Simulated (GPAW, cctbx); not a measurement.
# Structure factors of PbO₂ by PBE, LDA and RPBE

PbO₂ in the tetragonal space group P4₂/mnm, a = 5.054 Å and c = 3.441 Å. The same cell was run with PBE, LDA and RPBE in GPAW, and the bars show how far three structure factors of the conventional cell lie from those by PBE. The cell and the atoms were relaxed with PBE first. Core electrons are frozen as in free atoms.

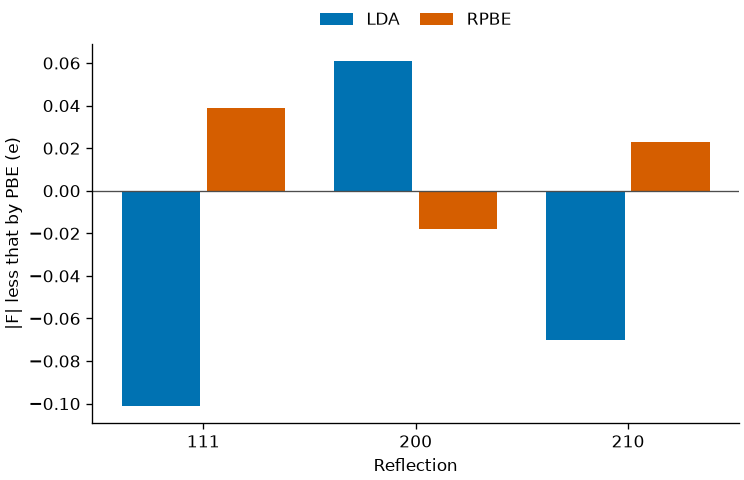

| functional | F(111) (e) | F(200) (e) | F(210) (e) |
| --- | --- | --- | --- |
| PBE | 20.406 | 121.901 | 13.625 |
| LDA | 20.305 | 121.962 | 13.555 |
| RPBE | 20.445 | 121.883 | 13.648 |

The largest difference is −0.101 e, by LDA on 111. For comparison, bonding itself changes |F| of 111 by 0.998 e with PBE, so the choice of functional is a small correction to it.

Unless a measurement is named, the values are calculated.

Run times and hardware (PbO2), on shared hosts:

| program | run | level | atoms | k-mesh | cutoff | hardware | runs | wall time |
| --- | --- | --- | --- | --- | --- | --- | --- | --- |
| GPAW | SCF and density | PBE | 6 | 6×4×4 | 550 eV | 4 MPI ranks of Arm Neoverse V2 | 1 | 13 s |
| cctbx | structure factors | – | – | – | – | 1 thread of Arm Neoverse V2 | 3 | 0.23 to 0.25 s each |
| GPAW | SCF and density | LDA | 6 | 6×4×4 | 550 eV | 4 MPI ranks of Arm Neoverse V2 | 1 | 12 s |
| GPAW | SCF and density | RPBE | 6 | 6×4×4 | 550 eV | 4 MPI ranks of Arm Neoverse V2 | 1 | 13 s |

Each time is that of one step. Some steps read the files of earlier runs, which need not all be listed here.
